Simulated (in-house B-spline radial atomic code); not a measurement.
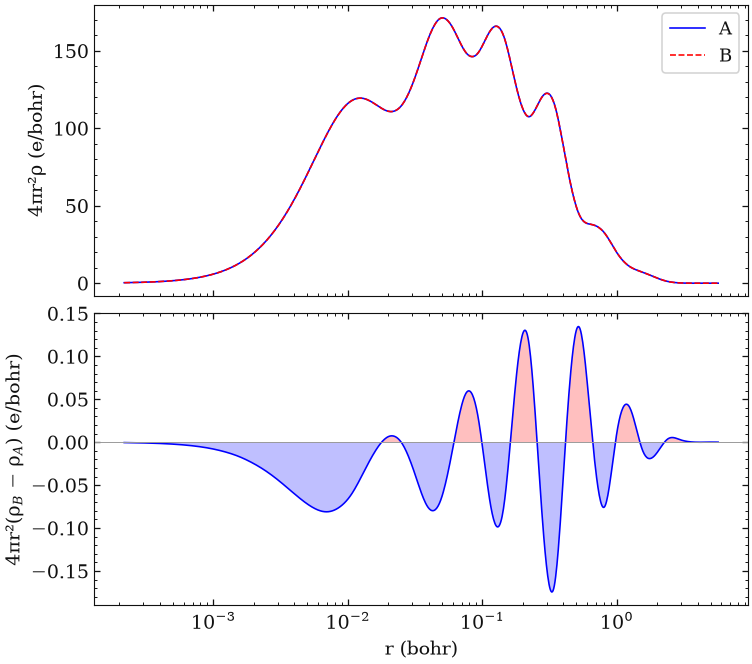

The U⁸⁺ ion in [Xe] 4f14 5d10 6s2 6p4 (high spin) was computed by two methods: BP86; LDA (VWN5). Both runs are non-relativistic, spin-polarised and spherical. Computed with an in-house B-spline radial code.

The plot shows both radial densities and the radial density of run B less that of run A; on the logarithmic r axis, areas aren't charges.

A is BP86 and B is LDA (VWN5).

Where does the charge move between the methods?

Answer. B holds 0.048 electrons more than A where the difference is positive (most at r = 0.52 bohr) and as many fewer where it is negative (most at r = 0.33 bohr), out of 84 electrons.

Timing: of two timed runs behind this, the shorter took 0.42 s of wall time and the longer 0.61 s, on one thread (processor not recorded).
